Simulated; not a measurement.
# NaTl: candidate structures

Which of 2 starting structures gives the lowest energy for NaTl? Each is relaxed alike.

Program: an electronic-structure code. Level of theory: DFT PBE, scalar-relativistic, plane waves, PAW. These are calculated values, not measurements.

2 further runs of the same task are left out: 2 that didn't finish.

## 1. The starting structure

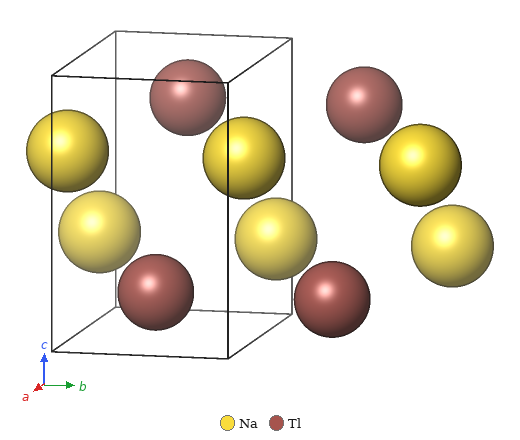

The starting structure, seen slightly off an axis (sodium yellow, thallium brown). 1×2×1 cells are drawn. Atoms on the faces are drawn again on the opposite ones.

Coordinates:

```
CELL_PARAMETERS angstrom
5.59462 0.00000 0.00000
0.00000 3.70232 0.00000
0.00000 0.00000 5.71216
ATOMIC_POSITIONS crystal
Na 0.75000 0.00000 0.68700
Na 0.25000 0.00000 0.31300
Tl 0.75000 0.50000 0.18800
Tl 0.25000 0.50000 0.81200
```

This is candidate A: AuCd (B19) type (Pmma, No. 51).

## 2. A first look at the start (candidate A)

Contents of input.yaml:

```yaml
crystal:
  lattice:
    - [5.5946218974, 0.0, 0.0]
    - [0.0, 3.7023233145, 0.0]
    - [0.0, 0.0, 5.7121559709]
  atoms:
    - { symbol: Na, position: [0.75, 0.0, 0.687] }
    - { symbol: Na, position: [0.25, 0.0, 0.313] }
    - { symbol: Tl, position: [0.75, 0.5, 0.188] }
    - { symbol: Tl, position: [0.25, 0.5, 0.812] }
basis:
  ecutwfc: 420
kpoints:
  mp_grid: { grid: [4, 6, 4] }
hamiltonian:
  xc: pbe
scf:
  occupations: { method: gaussian, width: 0.1 }
  lower_state_search: "off"
output:
  forces: true
  stress: true
  eigenvalues: true
```

On the command line:

```sh
dft run input.yaml --threads 1 --pin off --max-ram 2560MiB --backend cpu --events-out ev --progress --plain --runs-dir out
```

Log, shortened:

```text
[...]
SCF converged after 7 iterations
Free energy (F): -25861.559368 eV
[...]
E sigma→0 (E₀):  -25861.553960 eV
Entropy (-TS):   -0.010817 eV (-2.704 meV/atom)
Fermi energy:    6.107542 eV
[...]
--- Forces (eV/Å), atoms counted from 1 ---
  atom   1  Na     0.00000000     0.00000000     0.10403869
  atom   2  Na     0.00000000     0.00000000    -0.10403869
  atom   3  Tl     0.00000000     0.00000000    -0.16303611
  atom   4  Tl     0.00000000     0.00000000     0.16303611
[...]
--- Stress (GPa, compression-positive) ---
       -0.550802       0.000000       0.000000
        0.000000      -0.943188       0.000000
        0.000000       0.000000       0.086215
  P = ⅓ Tr σ = -0.4693 GPa (-4.693 kbar)
--- Band table (eV; the first three rows and the last of 36) ---
  k-point 0: bands = ["-46.3845", "-46.3830", "-18.3220", "-18.3126", "-18.3003", "-18.2998", "-18.2982", "-18.2947", "-5.4674", "-5.4375", "-5.3911", "-5.3480", "-5.2564", "-5.2534", "-5.2188", "-5.2044", "-5.1697", "-5.1175", "-1.7934", "0.7472", "5.0157", "5.0475", "7.4495", "9.2540", [...]
[...]
```

Run time: 3.2 s. Hardware: 1 thread of Intel Xeon 6975P-C (Granite Rapids), shared host; peak memory 0.41 GiB.

The probe gives pressure -0.5 GPa, largest force 0.16 eV/Å, gap on this mesh none (metal). The gap decides the next run's mesh: 8×12×8 points.

## 3. Full relaxation (candidate A)

Edit input.yaml of step 2 so:

```diff
@@ -13,3 +13,3 @@
 kpoints:
-  mp_grid: { grid: [4, 6, 4] }
+  mp_grid: { grid: [8, 12, 8] }
 hamiltonian:
@@ -18,3 +18,2 @@
   occupations: { method: gaussian, width: 0.1 }
-  lower_state_search: "off"
 output:
@@ -23 +22,6 @@
   eigenvalues: true
+relax:
+  adjacent_minimum: "off"
+  f_tol: 0.01
+  max_steps: 80
+  cell: { stress_tol: 0.05 }
```

On the command line:

```sh
dft run input.yaml --threads 1 --pin off --max-ram 2560MiB --backend cpu --events-out ev --progress --plain --runs-dir out
```

Log:

```text
Warning: RAYON_NUM_THREADS=1 ignored (pool sized by the plan → 1); use --threads N
Engine: dft, x86_64-unknown-linux-gnu
Pseudopotentials: kind: paw
Pseudopotential: Na, paw, valence charge 9, recommended cutoff 420 eV (normal), Na.paw
Pseudopotential: Tl, paw, valence charge 13, recommended cutoff 420 eV (normal), Tl.paw
Functional definition: PBE
  parameter kappa = 0.804
  parameter beta = 0.06672455060314922
  exchange = pbe_x(kappa = kappa, mu = beta*pi^2/3)
  correlation = pbe_c(beta = beta)
Crystal: 4 atoms, lattice volume = 118.316 Å³
Basis set: ecut = 420 eV, 2333 PW (Γ), exchange–correlation on 80×50×80 points (8 copies of the dense FFT grid, shifted against one another)
Bands: 27, of which v1, the nominal top of the filled ones, is band 22 counted from 1 (21 counted from 0)
Symmetry: 8 space group operations
Space group: Pmma (ITA 51), of the structure as read, at distance tolerance 4.9e-5 Å
k-points: 175 of 768
Non-local potential: Na, projectors of the file, l = 0: 3, l = 1: 2, l = 2: 1
Non-local potential: Tl, projectors of the file, l = 0: 2, l = 1: 2, l = 2: 2, l = 3: 1
PAW form: soft (Blöchl's): semilocal exchange-correlation on the pseudo side does not see the compensation charge
PAW one-centre angular grid: Na, 110 points (default); XC on 64 Gauss nodes
PAW one-centre angular grid: Tl, 590 points (default); XC on 64 Gauss nodes
Initial density: superposition of atomic densities (neutral atoms: chi_scale 0, normalization atom), corrected by the library's trained network
Initial wavefunctions: pseudopotential atomic-orbital guess
Functional: x = pbe(κ = 0.804, μ = 0.2195149727645171), c = pbe(β = 0.06672455060314922)
SCF iter   1: F=—  HF=-25861.577321 eV  |F-HF|=—  |Δ(HF+E_count)|=         —  Δρ=7.66e-4  dr2=8.87e-4  ethr=1.77e-3  ⟨swp⟩=6.0  Hψ=19079  notcnv=0
preconditioner: auto → Kerker (q_TF=auto, 2.314 Å⁻¹)  [metal: Δε(μ)=0.009 eV  Ē_g=11.932 eV  σ=0.100 eV  W_gap=0.05  n_scr=30 (ndim 8)  ℏωp=18.1 eV  f_vac=0.000  D(μ)=1.97/eV (n_scr^D=10)]
SCF iter   2: F=—  HF=-25861.574003 eV  |F-HF|=—  |Δ(HF+E_count)|=   3.32e-3  Δρ=4.70e-4  dr2=4.52e-4  ethr=2.02e-6  ⟨swp⟩=2.1  Hψ=9509  notcnv=0
SCF iter   3: F=—  HF=-25861.573998 eV  |F-HF|=—  |Δ(HF+E_count)|=   4.53e-6  Δρ=2.51e-4  dr2=9.20e-5  ethr=1.03e-6  ⟨swp⟩=2.0  Hψ=8119  notcnv=0
SCF iter   4: F=—  HF=-25861.573988 eV  |F-HF|=—  |Δ(HF+E_count)|=   9.92e-6  Δρ=8.58e-5  dr2=1.56e-5  ethr=2.09e-7  ⟨swp⟩=2.0  Hψ=8435  notcnv=0
SCF iter   5: F=—  HF=-25861.573986 eV  |F-HF|=—  |Δ(HF+E_count)|=   2.14e-6  Δρ=2.94e-5  dr2=1.14e-6  ethr=3.54e-8  ⟨swp⟩=2.0  Hψ=8108  notcnv=0
SCF iter   6: F=-25861.573986 eV  HF=-25861.573986 eV  |F-HF|=4.83e-9  |Δ(HF+E_count)|=   1.28e-7  Δρ=5.30e-6  dr2=4.84e-8  ethr=2.27e-10  ⟨swp⟩=5.1  Hψ=20954  notcnv=0
SCF 1 converged in 6 iterations: F = -25861.573986 eV  dr2 = 4.84e-8
relax step   1: F+E_penalty+E_count = -25861.57398625 eV  Δ(F+E_penalty+E_count) = +0.000e0 eV  max|allowed force component| = 1.156e-1 eV/Å  Δτ_max = 0.0000 Å  P = -0.519 GPa  Ω = 118.316 Å³  (6 SCF iters, dr2 threshold 1.00e-7 eV, accepted)
Crystal: 4 atoms, lattice volume = 116.780 Å³
Basis set: ecut = 420 eV, 2277 PW (Γ), exchange–correlation on 80×50×80 points (8 copies of the dense FFT grid, shifted against one another)
Initial density: handed on by an earlier stage of this run
Initial wavefunctions: those handed on with the density
iter 1 solved again at ethr=2.36e-6 eV; its pass at ethr=3.10e-3 eV (dr2=1.04e-3 eV) is discarded
SCF iter   1: F=—  HF=-25861.590135 eV  |F-HF|=—  |Δ(HF+E_count)|=         —  Δρ=1.06e-3  dr2=1.01e-3  ethr=2.36e-6  ⟨swp⟩=1.3  Hψ=23893  notcnv=0
preconditioner: auto → Kerker (q_TF=auto, 2.319 Å⁻¹)  [metal: Δε(μ)=0.002 eV  Ē_g=11.980 eV  σ=0.100 eV  W_gap=0.01  n_scr=22 (ndim 8)  ℏωp=18.2 eV  f_vac=0.000  D(μ)=1.97/eV (n_scr^D=10)]
SCF iter   2: F=—  HF=-25861.589958 eV  |F-HF|=—  |Δ(HF+E_count)|=   1.77e-4  Δρ=6.19e-4  dr2=4.01e-4  ethr=2.30e-6  ⟨swp⟩=1.0  Hψ=4725  notcnv=0
SCF iter   3: F=—  HF=-25861.589884 eV  |F-HF|=—  |Δ(HF+E_count)|=   7.42e-5  Δρ=1.11e-4  dr2=6.28e-5  ethr=9.12e-7  ⟨swp⟩=2.1  Hψ=8250  notcnv=0
SCF iter   4: F=—  HF=-25861.589876 eV  |F-HF|=—  |Δ(HF+E_count)|=   7.31e-6  Δρ=5.09e-5  dr2=1.28e-5  ethr=1.43e-7  ⟨swp⟩=2.0  Hψ=5082  notcnv=0
SCF iter   5: F=-25861.589873 eV  HF=-25861.589873 eV  |F-HF|=2.40e-7  |Δ(HF+E_count)|=   2.97e-6  Δρ=1.86e-5  dr2=3.70e-7  ethr=9.09e-10  ⟨swp⟩=3.7  Hψ=23050  notcnv=0
SCF 2 converged in 5 iterations: F = -25861.589873 eV  dr2 = 3.70e-7
relax step   2: F+E_penalty+E_count = -25861.58987317 eV  Δ(F+E_penalty+E_count) = -1.589e-2 eV  max|allowed force component| = 5.427e-2 eV/Å  Δτ_max = 0.0304 Å  P = -0.305 GPa  Ω = 116.780 Å³  energy of the carried Pulay correction = +2.195e-4 eV  (5 SCF iters, dr2 threshold 4.00e-7 eV, accepted)
Crystal: 4 atoms, lattice volume = 113.765 Å³
Basis set: ecut = 420 eV, 2223 PW (Γ), exchange–correlation on 80×50×80 points (8 copies of the dense FFT grid, shifted against one another)
iter 1 solved again at ethr=1.79e-5 eV; its pass at ethr=3.10e-3 eV (dr2=7.87e-3 eV) is discarded
SCF iter   1: F=—  HF=-25861.604643 eV  |F-HF|=—  |Δ(HF+E_count)|=         —  Δρ=2.45e-3  dr2=7.95e-3  ethr=1.79e-5  ⟨swp⟩=2.1  Hψ=26291  notcnv=0
preconditioner: auto → Kerker (q_TF=auto, 2.329 Å⁻¹)  [metal: Δε(μ)=0.009 eV  Ē_g=12.058 eV  σ=0.100 eV  W_gap=0.05  n_scr=22 (ndim 8)  ℏωp=18.4 eV  f_vac=0.000  D(μ)=1.91/eV (n_scr^D=8)]
SCF iter   2: F=—  HF=-25861.603288 eV  |F-HF|=—  |Δ(HF+E_count)|=   1.35e-3  Δρ=1.41e-3  dr2=2.44e-3  ethr=1.79e-5  ⟨swp⟩=1.0  Hψ=4746  notcnv=0
SCF iter   3: F=—  HF=-25861.602865 eV  |F-HF|=—  |Δ(HF+E_count)|=   4.23e-4  Δρ=2.01e-4  dr2=5.97e-5  ethr=5.55e-6  ⟨swp⟩=2.2  Hψ=7056  notcnv=0
SCF iter   4: F=—  HF=-25861.602859 eV  |F-HF|=—  |Δ(HF+E_count)|=   5.99e-6  Δρ=8.89e-5  dr2=2.07e-5  ethr=1.36e-7  ⟨swp⟩=2.4  Hψ=8302  notcnv=0
SCF iter   5: F=—  HF=-25861.602862 eV  |F-HF|=—  |Δ(HF+E_count)|=   3.12e-6  Δρ=3.53e-5  dr2=4.44e-6  ethr=4.71e-8  ⟨swp⟩=2.4  Hψ=8031  notcnv=0
SCF iter   6: F=—  HF=-25861.602861 eV  |F-HF|=—  |Δ(HF+E_count)|=   9.81e-7  Δρ=1.47e-5  dr2=5.29e-7  ethr=1.01e-8  ⟨swp⟩=2.1  Hψ=8299  notcnv=0
SCF iter   7: F=-25861.602861 eV  HF=-25861.602861 eV  |F-HF|=1.68e-8  |Δ(HF+E_count)|=   1.86e-7  Δρ=4.47e-6  dr2=4.52e-8  ethr=9.09e-10  ⟨swp⟩=4.4  Hψ=14999  notcnv=0
SCF 3 converged in 7 iterations: F = -25861.602861 eV  dr2 = 4.52e-8
relax step   3: F+E_penalty+E_count = -25861.60286103 eV  Δ(F+E_penalty+E_count) = -1.299e-2 eV  max|allowed force component| = 3.382e-2 eV/Å  Δτ_max = 0.0598 Å  P = +0.180 GPa  Ω = 113.765 Å³  energy of the carried Pulay correction = +6.585e-4 eV  (7 SCF iters, dr2 threshold 4.00e-7 eV, accepted)
Crystal: 4 atoms, lattice volume = 115.155 Å³
Basis set: ecut = 420 eV, 2227 PW (Γ), exchange–correlation on 80×50×80 points (8 copies of the dense FFT grid, shifted against one another)
iter 1 solved again at ethr=4.16e-6 eV; its pass at ethr=3.10e-3 eV (dr2=1.83e-3 eV) is discarded
SCF iter   1: F=—  HF=-25861.605586 eV  |F-HF|=—  |Δ(HF+E_count)|=         —  Δρ=1.11e-3  dr2=1.85e-3  ethr=4.16e-6  ⟨swp⟩=1.2  Hψ=23631  notcnv=0
preconditioner: auto → Kerker (q_TF=auto, 2.324 Å⁻¹)  [metal: Δε(μ)=0.019 eV  Ē_g=12.055 eV  σ=0.100 eV  W_gap=0.10  n_scr=22 (ndim 8)  ℏωp=18.3 eV  f_vac=0.000  D(μ)=1.87/eV (n_scr^D=8)]
SCF iter   2: F=—  HF=-25861.605204 eV  |F-HF|=—  |Δ(HF+E_count)|=   3.82e-4  Δρ=6.28e-4  dr2=6.26e-4  ethr=4.16e-6  ⟨swp⟩=1.0  Hψ=4728  notcnv=0
SCF iter   3: F=—  HF=-25861.605019 eV  |F-HF|=—  |Δ(HF+E_count)|=   1.86e-4  Δρ=9.29e-5  dr2=1.64e-5  ethr=1.42e-6  ⟨swp⟩=2.1  Hψ=7068  notcnv=0
SCF iter   4: F=—  HF=-25861.604982 eV  |F-HF|=—  |Δ(HF+E_count)|=   3.65e-5  Δρ=4.12e-5  dr2=2.89e-6  ethr=3.72e-8  ⟨swp⟩=2.0  Hψ=8237  notcnv=0
SCF iter   5: F=—  HF=-25861.604981 eV  |F-HF|=—  |Δ(HF+E_count)|=   5.76e-7  Δρ=1.39e-5  dr2=4.01e-7  ethr=6.57e-9  ⟨swp⟩=2.0  Hψ=8572  notcnv=0
SCF iter   6: F=-25861.604981 eV  HF=-25861.604981 eV  |F-HF|=2.64e-9  |Δ(HF+E_count)|=   4.68e-8  Δρ=5.36e-6  dr2=3.88e-8  ethr=7.18e-10  ⟨swp⟩=4.8  Hψ=16015  notcnv=0
SCF 4 converged in 6 iterations: F = -25861.604981 eV  dr2 = 3.88e-8
relax step   4: F+E_penalty+E_count = -25861.60498139 eV  Δ(F+E_penalty+E_count) = -2.120e-3 eV  max|allowed force component| = 1.177e-2 eV/Å  Δτ_max = 0.0195 Å  P = -0.045 GPa  Ω = 115.155 Å³  energy of the carried Pulay correction = +4.547e-4 eV  (6 SCF iters, dr2 threshold 3.16e-7 eV, accepted)
Crystal: 4 atoms, lattice volume = 114.810 Å³
iter 1 solved again at ethr=4.17e-6 eV; its pass at ethr=3.10e-3 eV (dr2=1.83e-3 eV) is discarded
SCF iter   1: F=—  HF=-25861.605884 eV  |F-HF|=—  |Δ(HF+E_count)|=         —  Δρ=1.05e-3  dr2=1.93e-3  ethr=4.17e-6  ⟨swp⟩=2.2  Hψ=21802  notcnv=0
preconditioner: auto → Kerker (q_TF=auto, 2.325 Å⁻¹)  [metal: Δε(μ)=0.009 eV  Ē_g=12.047 eV  σ=0.100 eV  W_gap=0.05  n_scr=22 (ndim 8)  ℏωp=18.3 eV  f_vac=0.000  D(μ)=1.85/eV (n_scr^D=8)]
SCF iter   2: F=—  HF=-25861.605531 eV  |F-HF|=—  |Δ(HF+E_count)|=   3.53e-4  Δρ=5.88e-4  dr2=6.74e-4  ethr=4.17e-6  ⟨swp⟩=1.1  Hψ=4743  notcnv=0
SCF iter   3: F=—  HF=-25861.605325 eV  |F-HF|=—  |Δ(HF+E_count)|=   2.05e-4  Δρ=7.77e-5  dr2=3.43e-5  ethr=1.53e-6  ⟨swp⟩=3.0  Hψ=8243  notcnv=0
SCF iter   4: F=—  HF=-25861.605286 eV  |F-HF|=—  |Δ(HF+E_count)|=   3.91e-5  Δρ=3.74e-5  dr2=3.63e-6  ethr=7.79e-8  ⟨swp⟩=2.0  Hψ=5156  notcnv=0
SCF iter   5: F=—  HF=-25861.605288 eV  |F-HF|=—  |Δ(HF+E_count)|=   1.42e-6  Δρ=9.79e-6  dr2=1.65e-7  ethr=8.25e-9  ⟨swp⟩=2.1  Hψ=5321  notcnv=0
SCF iter   6: F=—  HF=-25861.605288 eV  |F-HF|=—  |Δ(HF+E_count)|=   6.82e-8  Δρ=2.91e-6  dr2=2.08e-8  ethr=3.74e-10  ⟨swp⟩=2.8  Hψ=7952  notcnv=0
SCF iter   7: F=-25861.605288 eV  HF=-25861.605288 eV  |F-HF|=6.55e-11  |Δ(HF+E_count)|=   2.59e-9  Δρ=1.16e-6  dr2=1.32e-9  ethr=3.28e-11  ⟨swp⟩=4.1  Hψ=15183  notcnv=0
SCF 5 converged in 7 iterations: F = -25861.605288 eV  dr2 = 1.32e-9
relax step   5: F+E_penalty+E_count = -25861.60528783 eV  Δ(F+E_penalty+E_count) = -3.064e-4 eV  max|allowed force component| = 5.614e-3 eV/Å  Δτ_max = 0.0202 Å  P = +0.009 GPa  Ω = 114.810 Å³  energy of the carried Pulay correction = +5.051e-4 eV  (7 SCF iters, dr2 threshold 1.44e-8 eV, accepted)
Basis set: ecut = 420 eV, 2227 PW (Γ), exchange–correlation on 80×48×80 points (8 copies of the dense FFT grid, shifted against one another)
Initial wavefunctions: pseudopotential atomic-orbital guess (no wavefunctions were taken with the density)
iter 1 solved again at ethr=4.13e-8 eV; its pass at ethr=3.10e-3 eV (dr2=1.82e-5 eV) is discarded
SCF iter   1: F=—  HF=-25861.604153 eV  |F-HF|=—  |Δ(HF+E_count)|=         —  Δρ=1.99e-4  dr2=1.61e-6  ethr=4.13e-8  ⟨swp⟩=3.0  Hψ=33186  notcnv=0
preconditioner: auto → Kerker (q_TF=auto, 2.325 Å⁻¹)  [metal: Δε(μ)=0.008 eV  Ē_g=12.052 eV  σ=0.100 eV  W_gap=0.05  n_scr=22 (ndim 8)  ℏωp=18.3 eV  f_vac=0.000  D(μ)=1.87/eV (n_scr^D=8)]
SCF iter   2: F=—  HF=-25861.604619 eV  |F-HF|=—  |Δ(HF+E_count)|=   4.66e-4  Δρ=1.01e-4  dr2=4.09e-7  ethr=3.65e-9  ⟨swp⟩=2.0  Hψ=8607  notcnv=0
SCF iter   3: F=—  HF=-25861.604765 eV  |F-HF|=—  |Δ(HF+E_count)|=   1.46e-4  Δρ=5.37e-6  dr2=4.38e-9  ethr=9.29e-10  ⟨swp⟩=2.0  Hψ=8609  notcnv=0
SCF iter   4: F=—  HF=-25861.604765 eV  |F-HF|=—  |Δ(HF+E_count)|=   3.02e-7  Δρ=1.03e-6  dr2=1.31e-9  ethr=9.96e-12  ⟨swp⟩=2.0  Hψ=8609  notcnv=0
SCF iter   5: F=—  HF=-25861.604765 eV  |F-HF|=—  |Δ(HF+E_count)|=   1.17e-9  Δρ=3.61e-7  dr2=2.66e-10  ethr=2.97e-12  ⟨swp⟩=2.4  Hψ=6752  notcnv=0
SCF iter   6: F=-25861.604765 eV  HF=-25861.604765 eV  |F-HF|=3.64e-12  |Δ(HF+E_count)|=  9.09e-11  Δρ=1.05e-7  dr2=2.75e-11  ethr=1.00e-12  ⟨swp⟩=3.0  Hψ=18097  notcnv=0
SCF 6 converged in 6 iterations: F = -25861.604765 eV  dr2 = 2.75e-11
relax step   6: F+E_penalty+E_count = -25861.60476515 eV  Δ(F+E_penalty+E_count) = +5.227e-4 eV  max|allowed force component| = 5.601e-3 eV/Å  Δτ_max = 0.0000 Å  P = +0.008 GPa  Ω = 114.810 Å³  stress off target by 1.89e-2 GPa  SCF on the basis re-selected at this cell (its energy is not comparable with the rows above)  (6 SCF iters)
basis re-selected at this cell: Δ(F+E_penalty+E_count) = +5.227e-4 eV, ΔP = -0.001 GPa vs the last step (what re-selecting the basis moved, of the pressure what is left beyond the Pulay correction that the steps carried, after the strain that the cell walked since its last selection, with what the two solves' SCF thresholds leave and, on support functions, any second-order correction that the steps lacked; it is no measure of the basis error at this ecutwfc). The dense FFT grid was sized anew with the basis: this SCF ran on 40×24×40 points, the steps before it on 40×25×40, so part of this shift can come from that change (see relax.cell in the input reference). This SCF's stress stands 1.89e-2 GPa from its target on what of the cell is left free (relax.cell.stress_tol is 5.00e-2 GPa) and its largest allowed force component is 5.60e-3 eV/Å (relax.f_tol is 1.00e-2 eV/Å): within both
SCF converged after 6 iterations
Free energy (F): -25861.604765 eV
Harris-Foulkes:  -25861.604765 eV  (|F-HF|=3.64e-12)
Internal energy: -25861.595439 eV  (E = F + TS)
E sigma→0 (E₀):  -25861.600102 eV
Entropy (-TS):   -0.009326 eV (-2.332 meV/atom)
Fermi energy:    6.461505 eV
--- Per-component energies (eV) ---
  E_band       = -477.739838
  E_kinetic    = 908.551257
  E_local      = -4571.974328  (includes V_loc(G=0)·N_el)
  E_nonlocal   = 863.888840
  E_hartree    = 1665.867870
  E_xc         = -538.309666
  E_vxc        = -383.226923  (∫ρ·V_xc dr)
  E_paw        = -20855.531897  (= ΣΔE_a)
  E_vpaw       = -626.714445  (= ΣTr[D̂ρ^β])
  E_aug_tail   = 0.000009  (compensation charges beyond the density's cutoff)
  E_ewald      = -3334.087523
  E_smearing   = -0.009326  (= −TS)
  E_closure    = -0.000000  (closes the sum)
  Σ components = -25861.604765   (vs F -25861.604765, Δ=0.00e0)
--- Forces (eV/Å), atoms counted from 1 ---
  atom   1  Na     0.00000000     0.00000000     0.00235014
  atom   2  Na     0.00000000    -0.00000000    -0.00235014
  atom   3  Tl     0.00000000    -0.00000000     0.00560119
  atom   4  Tl     0.00000000     0.00000000    -0.00560119
  max |Σ_I F_I| component: 0.00e0 eV/Å
--- Stress (GPa, compression-positive) ---
        0.015453       0.000000      -0.000000
        0.000000      -0.011637       0.000000
       -0.000000       0.000000       0.018927
  P = ⅓ Tr σ = 0.0076 GPa (0.076 kbar)
--- Band table (eV; the first three rows and the last of 175) ---
  k-point 0: bands = ["-46.1395", "-46.1376", "-18.0793", "-18.0656", "-18.0537", "-18.0516", "-18.0505", "-18.0465", "-5.2356", "-5.1755", "-5.1172", "-5.0701", "-4.9430", "-4.9144", "-4.8971", "-4.8583", "-4.8174", "-4.7859", "-1.7436", "1.0367", "5.1298", "5.2466", "7.2962", "9.5214", "10.1751", "10.2618", "11.3402"]
  k-point 1: bands = ["-46.1395", "-46.1376", "-18.0792", "-18.0655", "-18.0538", "-18.0518", "-18.0505", "-18.0466", "-5.2346", "-5.1728", "-5.1169", "-5.0690", "-4.9428", "-4.9138", "-4.8976", "-4.8588", "-4.8176", "-4.7896", "-1.7030", "0.9336", "5.1520", "5.3059", "7.4170", "9.1080", "9.4059", "11.3303", "11.4475"]
  k-point 2: bands = ["-46.1395", "-46.1376", "-18.0790", "-18.0652", "-18.0539", "-18.0524", "-18.0505", "-18.0466", "-5.2324", "-5.1660", "-5.1164", "-5.0660", "-4.9421", "-4.9124", "-4.8990", "-4.8600", "-4.8183", "-4.7986", "-1.5937", "0.6818", "5.2451", "5.4698", "7.4023", "8.4233", "9.3274", "11.5688", "12.5894"]
  k-point 174: bands = ["-46.1373", "-46.1373", "-18.0813", "-18.0813", "-18.0713", "-18.0713", "-18.0468", "-18.0468", "-5.1277", "-5.1277", "-5.0978", "-5.0978", "-4.9666", "-4.9666", "-4.9164", "-4.9164", "-4.6956", "-4.6956", "1.4438", "1.4438", "5.3831", "5.3831", "5.9485", "5.9485", "8.9939", "8.9939", "12.7831"]
--- Relaxed structure (5 steps of the walk, 5 accepted, 1 SCFs on fresh bases) ---
  F+E_penalty+E_count = -25861.60476515 eV   max|allowed force component| = 5.601e-3 eV/Å   (the final SCF, on the basis selected at the relaxed cell)
  cell:  # Å, volume = 114.8100 Å³
    - [5.4774211842802245, 0.0, 0.0]
    - [0.0, 3.550676202074518, 0.0]
    - [0.0, 0.0, 5.903269433166323]
  atoms:
    - { symbol: Na, position: [0.7500000000000001, 0.0, 0.6786086583855706] }
    - { symbol: Na, position: [0.25000000000000006, 0.0, 0.32139134161442956] }
    - { symbol: Tl, position: [0.7500000000000001, 0.5, 0.16668150910621551] }
    - { symbol: Tl, position: [0.25000000000000006, 0.5, 0.8333184908937846] }
```

Wall time 96 s (1 thread of Intel Xeon 6975P-C (Granite Rapids), shared host); peak memory 0.69 GiB.

The steps of the relaxation:

```csv
step,E - E(step 1) (eV/cell),largest force component (eV/Å),pressure (GPa),volume (Å³)
1,0.0000,0.1156,-0.52,118.32
2,-0.0159,0.0543,-0.30,116.78
3,-0.0289,0.0338,0.18,113.77
4,-0.0310,0.0118,-0.05,115.15
5,-0.0313,0.0056,0.01,114.81
6,-0.0308,0.0056,0.01,114.81
```

Step 1 is the start. Step 6 repeats the geometry before it on a plane-wave basis chosen anew for that cell, so its energy need not be comparable with the rows above.

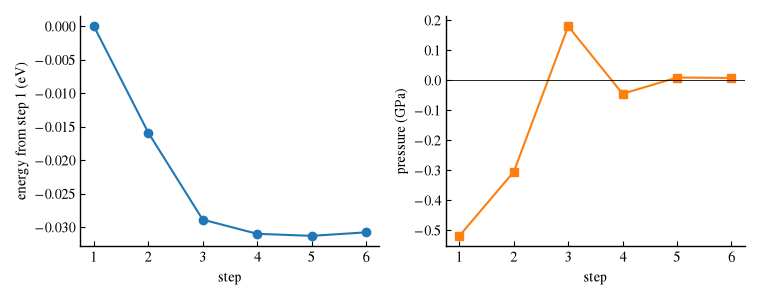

Energy and pressure along the relaxation.

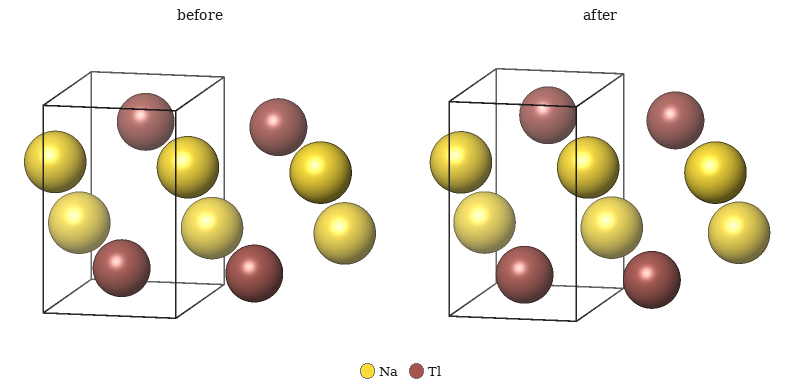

The structure before (left) and after (right) the relaxation, drawn at the same scale.

|  | before | after | change |
| --- | --- | --- | --- |
| a (Å) | 5.595 | 5.477 | -2.1 % |
| b (Å) | 3.702 | 3.551 | -4.1 % |
| c (Å) | 5.712 | 5.903 | +3.3 % |
| volume (Å³/atom) | 29.58 | 28.70 | -3.0 % |
| shortest distance (Å) | 3.399 | 3.372 | -0.8 % |
| space group (0.01 Å) | Pmma | Pmma | same |

The run keeps the 8 symmetry operations of the start, so it could not have lowered the symmetry.

(Continued in part 2 of 4.)
